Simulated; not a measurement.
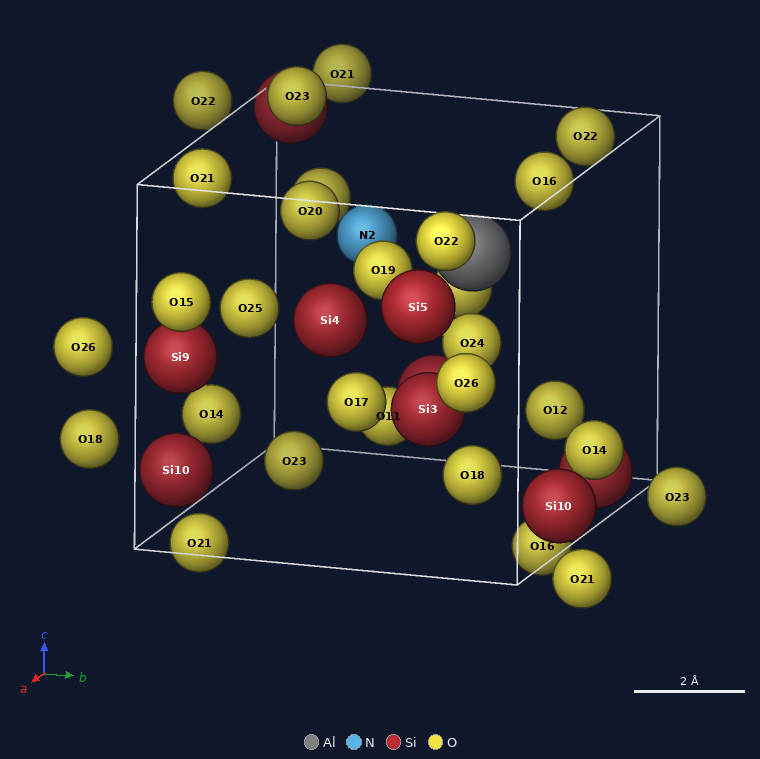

Fig. 1: The structure as given in the input (spheres-only view of the cell of the calculation, seen slightly off an axis; bonded neighbours outside the cell are drawn too; atoms are numbered from 1 in the order of the input).

# AlSi8NO16: single-point calculation (part 1 of 2)

System: AlSi8NO16 (disordered cell, 26 atoms in the cell).
Method: DFT PBE, scalar-relativistic, plane waves, PAW, no spin polarisation.

It belongs to a series of runs on one base structure; here: last frame at 2880 K on a finer mesh. Figures and captions count atoms from 1; the log counts them from 0 in places.

Input file:
```yaml
crystal:
  lattice:
    - [7.636161, -0.15111, -0.083526]
    - [-0.15111, 7.313301, -0.03818]
    - [-0.083526, -0.03818, 6.862245]
  atoms:
    - { symbol: Al, position: [0.4488306866, 0.6771225374, 0.7219373987] }
    - { symbol: "N", position: [0.4986471228, 0.4189967352, 0.7586380704] }
    - { symbol: Si, position: [0.6597484855, 0.6402892244, 0.3485435764] }
    - { symbol: Si, position: [0.7253936217, 0.4074148464, 0.5893023937] }
    - { symbol: Si, position: [0.9637955392, 0.7225071757, 0.725751556] }
    - { symbol: Si, position: [0.2578279829, 0.510185056, 0.2687074031] }
    - { symbol: Si, position: [0.3308280692, 0.9594543231, 0.11497195] }
    - { symbol: Si, position: [0.0278195966, 0.046437394, 0.9390876519] }
    - { symbol: Si, position: [0.9053080356, 0.0820639066, 0.5085339781] }
    - { symbol: Si, position: [0.7132744542, 0.0037404337, 0.1349052212] }
    - { symbol: O, position: [0.5085121636, 0.4797842188, 0.2705093053] }
    - { symbol: O, position: [0.2460137716, 0.8215591912, 0.2449768403] }
    - { symbol: O, position: [0.2490182043, 0.5788084205, 0.5581479968] }
    - { symbol: O, position: [0.5423523311, 0.0322468744, 0.2419426229] }
    - { symbol: O, position: [0.0688328574, 0.1421306738, 0.7115037835] }
    - { symbol: O, position: [0.4412991912, 0.8598895975, 0.9330766501] }
    - { symbol: O, position: [0.8236448349, 0.512419804, 0.4033306614] }
    - { symbol: O, position: [0.7424780442, 0.7873901985, 0.206792796] }
    - { symbol: O, position: [0.8237293142, 0.5792066335, 0.7708607769] }
    - { symbol: O, position: [0.4512628209, 0.2518380144, 0.7956740028] }
    - { symbol: O, position: [0.8083267961, 0.0999429105, 0.9720525552] }
    - { symbol: O, position: [0.0391140049, 0.8201379757, 0.9366097724] }
    - { symbol: O, position: [0.2081853132, 0.1273562709, 0.0276284137] }
    - { symbol: O, position: [0.6020366187, 0.7320153764, 0.5237473233] }
    - { symbol: O, position: [0.7348551227, 0.1993496318, 0.6041174409] }
    - { symbol: O, position: [0.9624936714, 0.8485613942, 0.528980572] }
basis:
  ecutwfc: 420
kpoints:
  mp_grid: { grid: [3, 3, 4] }
hamiltonian:
  xc: pbe
scf:
  occupations: { method: fermi_dirac, width: 0.2482 }
output:
  forces: true
  stress: true
  eigenvalues: true
  populations: true
  write_density: true
  write_potential: true
  elf: true
  volumetric_format: npy
```

Hardware: 2 threads of Arm Neoverse V2, 24 GiB of memory available, shared host.

Launch command:
```bash
dft run input.yaml --threads 2 --pin off --max-ram 5120MiB --backend cpu --events-out ev --progress --plain --runs-dir out
```

Log:
```
band count auto-derived: 100 (N_el = 136.0; filled up to band 68; 94 by the electrons, moments and atoms)
Engine: dft, aarch64-unknown-linux-gnu
Pseudopotentials: kind: paw
Pseudopotential: Al, paw, valence charge 3, recommended cutoff 420 eV (normal), Al.paw
Pseudopotential: N, paw, valence charge 5, recommended cutoff 420 eV (normal), N.paw
Pseudopotential: Si, paw, valence charge 4, recommended cutoff 420 eV (normal), Si.paw
Pseudopotential: O, paw, valence charge 6, recommended cutoff 420 eV (normal), O.paw
Functional definition: PBE
  parameter kappa = 0.804
  parameter beta = 0.06672455060314922
  exchange = pbe_x(kappa = kappa, mu = beta*pi^2/3)
  correlation = pbe_c(beta = beta)
Crystal: 26 atoms, lattice volume = 383.006 Å³
Basis set: ecut = 420 eV, 7487 PW (Γ), exchange–correlation on 108×100×96 points (8 copies of the dense FFT grid, shifted against one another)
Bands: 100, of which v1, the nominal top of the filled ones, is band 68 counted from 1 (67 counted from 0)
Symmetry: 1 space group operations
Space group: P1 (ITA 1), of the structure as read, at distance tolerance 7.3e-5 Å
k-points: 19 of 36 (time reversal used)
Non-local potential: Al, projectors of the file, l = 0: 2, l = 1: 2, l = 2: 1
Non-local potential: N, projectors of the file, l = 0: 2, l = 1: 2, l = 2: 1
Non-local potential: Si, projectors of the file, l = 0: 2, l = 1: 2, l = 2: 2
Non-local potential: O, projectors of the file, l = 0: 2, l = 1: 2, l = 2: 1
PAW form: soft (Blöchl's): semilocal exchange-correlation on the pseudo side does not see the compensation charge
PAW one-centre angular grid: Al, 110 points (default); XC on 64 Gauss nodes
PAW one-centre angular grid: N, 110 points (default); XC on 64 Gauss nodes
PAW one-centre angular grid: Si, 110 points (default); XC on 64 Gauss nodes
PAW one-centre angular grid: O, 110 points (default); XC on 64 Gauss nodes
Initial density: superposition of atomic densities (neutral atoms: chi_scale 0, normalization atom), corrected by the library's trained network
Initial wavefunctions: pseudopotential atomic-orbital guess
Functional: x = pbe(κ = 0.804, μ = 0.2195149727645171), c = pbe(β = 0.06672455060314922)
SCF iter   1: F=—  HF=-15091.312793 eV  |F-HF|=—  |Δ(HF+E_count)|=         —  Δρ=7.71e-3  dr2=2.78e-1  ethr=1.77e-3  ⟨swp⟩=6.5  Hψ=9460  notcnv=0  defer=48
preconditioner: auto → LDOS  [insulator: Δε(μ)=1.032 eV  Ē_g=14.590 eV  σ=0.248 eV  W_gap=0.77  n_scr=80 (ndim 8)  ℏωp=22.1 eV  f_vac=0.143  D(μ)=1.94/eV (n_scr^D=6)  ε∞_Penn≈3.3  β→1.0]
SCF iter   2: F=—  HF=-15091.301761 eV  |F-HF|=—  |Δ(HF+E_count)|=   1.10e-2  Δρ=5.76e-3  dr2=1.52e-1  ethr=2.04e-4  ⟨swp⟩=2.0  Hψ=2991  notcnv=0  defer=75
SCF iter   3: F=—  HF=-15091.274024 eV  |F-HF|=—  |Δ(HF+E_count)|=   2.77e-2  Δρ=2.42e-3  dr2=2.15e-2  ethr=1.12e-4  ⟨swp⟩=2.0  Hψ=2650  notcnv=0  defer=75
SCF iter   4: F=—  HF=-15091.270567 eV  |F-HF|=—  |Δ(HF+E_count)|=   3.46e-3  Δρ=9.07e-4  dr2=3.49e-3  ethr=1.58e-5  ⟨swp⟩=2.1  Hψ=2704  notcnv=0  defer=75
SCF iter   5: F=—  HF=-15091.270448 eV  |F-HF|=—  |Δ(HF+E_count)|=   1.19e-4  Δρ=5.17e-4  dr2=1.06e-3  ethr=2.56e-6  ⟨swp⟩=2.3  Hψ=2546  notcnv=0  defer=75
SCF iter   6: F=—  HF=-15091.270489 eV  |F-HF|=—  |Δ(HF+E_count)|=   4.13e-5  Δρ=2.83e-4  dr2=3.04e-4  ethr=7.76e-7  ⟨swp⟩=2.0  Hψ=2507  notcnv=0  defer=75
SCF iter   7: F=—  HF=-15091.270480 eV  |F-HF|=—  |Δ(HF+E_count)|=   9.38e-6  Δρ=9.37e-5  dr2=3.37e-5  ethr=2.23e-7  ⟨swp⟩=2.0  Hψ=2562  notcnv=0  defer=75
SCF iter   8: F=—  HF=-15091.270145 eV  |F-HF|=—  |Δ(HF+E_count)|=   3.34e-4  Δρ=2.88e-5  dr2=2.54e-6  ethr=2.48e-8  ⟨swp⟩=2.0  Hψ=2902  notcnv=0  defer=60
SCF iter   9: F=—  HF=-15091.270147 eV  |F-HF|=—  |Δ(HF+E_count)|=   1.84e-6  Δρ=1.13e-5  dr2=3.65e-7  ethr=1.87e-9  ⟨swp⟩=2.0  Hψ=2649  notcnv=0  defer=60
SCF iter  10: F=-15091.270147 eV  HF=-15091.270147 eV  |F-HF|=3.48e-8  |Δ(HF+E_count)|=   3.06e-7  Δρ=4.14e-6  dr2=3.72e-8  ethr=7.35e-11  ⟨swp⟩=21.1  Hψ=14374  notcnv=0
SCF 1 converged in 10 iterations: F = -15091.270147 eV  dr2 = 3.72e-8
  greatest PAW one-centre occupation: 0.881 electrons in one spin orbital (limit 2), on the O atom at site 19 (counted from 0), in its partial waves of l = 0
```

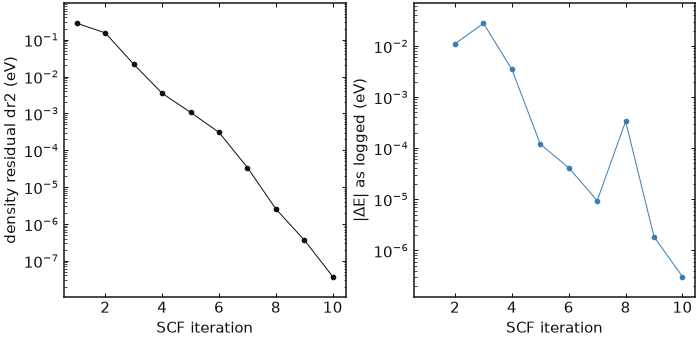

Fig. 2: Convergence of the self-consistent field: density residual dr2 and size of the energy change against the SCF iteration. The residual falls at every step.

```
SCF converged after 10 iterations
Free energy (F): -15091.270147 eV
Harris-Foulkes:  -15091.270147 eV  (|F-HF|=3.48e-8)
Internal energy: -15090.696531 eV  (E = F + TS)
E sigma→0 (E₀):  -15090.983339 eV
Entropy (-TS):   -0.573617 eV (-22.062 meV/atom)
Fermi energy:    3.492628 eV
--- Per-component energies (eV) ---
  E_band       = -660.486441
  E_kinetic    = 3312.352518
  E_local      = -9521.522339  (includes V_loc(G=0)·N_el)
  E_nonlocal   = 1019.450626
  E_hartree    = 3564.917363
  E_xc         = -1720.237617
  E_vxc        = -1983.057683  (∫ρ·V_xc dr)
  E_paw        = -7228.365909  (= ΣΔE_a)
  E_vpaw       = -617.581444  (= ΣTr[D̂ρ^β])
  E_aug_tail   = 0.039666  (compensation charges beyond the density's cutoff)
  E_ewald      = -4517.330838
  E_smearing   = -0.573617  (= −TS)
  E_closure    = 0.000000  (closes the sum)
  Σ components = -15091.270147   (vs F -15091.270147, Δ=0.00e0)
--- Forces (eV/Å), atoms counted from 1 ---
  atom   1  Al    -1.78747829     1.18273704    -0.84415724
  atom   2  N      0.75063045    -3.77116734    -0.67642822
  atom   3  Si     0.47217256    -3.28085147    -7.24998592
  atom   4  Si    -0.44790246     4.05150406     1.91579257
  atom   5  Si     3.96731021     3.11898656    -1.73063063
  atom   6  Si     2.13298279     2.38020566     2.68953499
  atom   7  Si     5.16755036     1.17512005    -2.30583610
  atom   8  Si    -0.62697895     1.82302387    -4.75806104
  atom   9  Si     2.36107731    -0.71930450     0.88792588
  atom  10  Si    -0.83178354    -4.80143855     5.15521850
  atom  11  O     -1.84799450     1.15324474    -0.10525677
  atom  12  O     -1.83496166    -3.78859143     2.90962772
  atom  13  O      0.55432517     0.59863777     0.46291165
  atom  14  O     -4.78912626     2.32674727    -0.23525686
  atom  15  O     -2.93628528    -1.09676693    -0.26464580
  atom  16  O      0.06880166    -1.30352146    -2.09030690
  atom  17  O      0.20575281    -2.18149341     0.94878235
  atom  18  O      1.26314190     1.84034624    -3.24740003
  atom  19  O     -2.61051997    -4.72446952     0.23632298
  atom  20  O      0.68245603     4.53258826    -0.42421491
  atom  21  O      3.98356408     1.10890347    -2.61274918
  atom  22  O     -1.11270331    -0.21950524    -1.93359850
  atom  23  O      1.16218617    -0.19660670     2.81575858
  atom  24  O     -4.06056817     3.58061518     8.86607455
  atom  25  O      1.14896197    -3.08763036    -0.07473507
  atom  26  O     -1.03454318     0.29869528     1.66524611
  max |Σ_I F_I| component: 6.79e-5 eV/Å
--- Stress (GPa, compression-positive) ---
       -0.899902      -0.254758      -3.431723
       -0.254759      -0.669807      -3.063633
       -3.431727      -3.063629      -0.450165
  P = ⅓ Tr σ = -0.6733 GPa (-6.733 kbar)
--- Band table (eV; the first three rows and the last of 19) ---
  k-point 0: bands = ["-19.2410", "-18.4491", "-17.8865", "-17.6225", "-17.2114", "-17.1181", "-16.6928", "-16.4086", "-16.0875", "-15.9298", "-15.5424", "-14.7030", "-14.6185", "-14.4092", "-14.0939", "-13.2656", "-9.3064", "-6.3365", "-6.1397", "-5.8909", "-5.4888", "-4.8608", "-4.3963", "-4.0649", "-3.9964", "-3.8532", "-3.4274", "-3.2010", "-3.1279", "-2.9564", "-2.8694", "-2.7342", "-2.5008", "-2.3577", "-2.2400", "-2.1560", "-1.9704", "-1.8538", "-1.6909", "-1.5652", "-1.3770", "-1.1467", "-1.0002", "-0.8338", "-0.8092", "-0.7075", "-0.6674", "-0.5738", "-0.2832", "-0.1365", "0.0061", "0.2036", "0.4002", "0.5888", "0.6563", "0.9906", "1.1253", "1.2174", "1.3254", "1.3978", "1.4956", "1.7485", "1.8241", "1.9978", "2.1881", "2.3019", "2.8098", "2.9529", "3.9263", "5.6384", "6.3062", "6.6520", "6.9576", "7.1930", "7.6159", "7.9601", "8.3213", "8.6572", "8.7372", "8.8447", "9.0896", "9.2195", "9.3742", "9.8542", "10.1893", "10.4517", "10.5555", "10.8021", "11.0327", "11.2511", "11.3197", "11.7489", "11.8210", "11.9665", "12.0505", "12.0852", "12.4349", "12.6258", "12.9376", "13.0829"]
```

Time and hardware: the PBE single point behind this (26 atoms in its input) took 65 s of wall time on 2 threads of Arm Neoverse V2. The machine was shared with other jobs. The program was a development build.
